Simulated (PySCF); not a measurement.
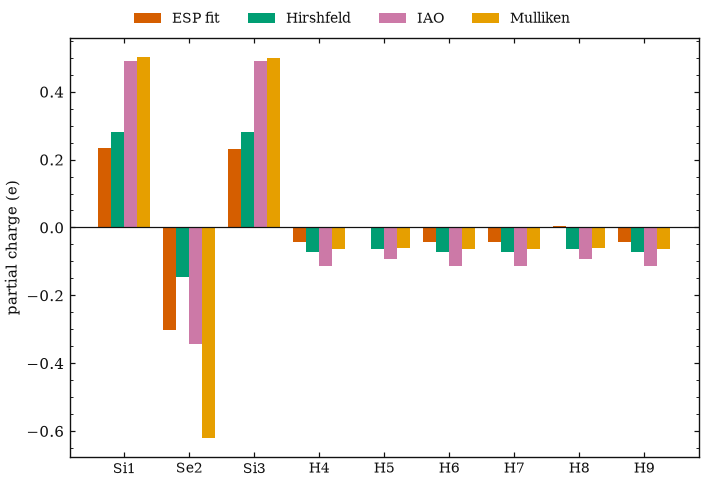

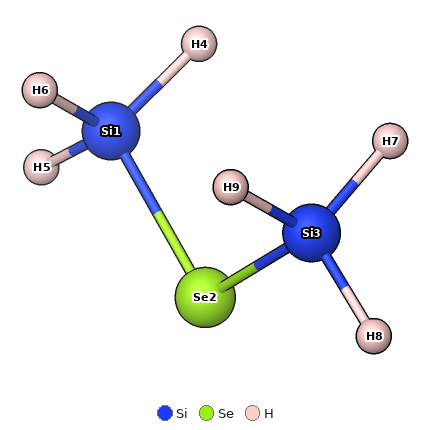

Atomic charges of Si₂H₆Se (silylselanylsilane), SMILES [SiH3][Se][SiH3] by 4 schemes, PBE0/pcSseg-1 in PySCF, at a GFN2-xTB geometry (no frequency check).

### On which atom do the schemes disagree most?

On Se2: ESP fit −0.30, Hirshfeld −0.15, IAO −0.34, Mulliken −0.62 e.

### Which scheme gives the smallest charges overall?

ESP fit: mean absolute charge ESP fit 0.10, Hirshfeld 0.12, IAO 0.22, Mulliken 0.22 e.

Caveats: the tight-binding geometry is rougher than a DFT one and adds to the error.

The PBE0/pcSseg-1 NMR shielding run behind this (9 atoms in its input) took 21 s (wall time) on one thread (processor not recorded).
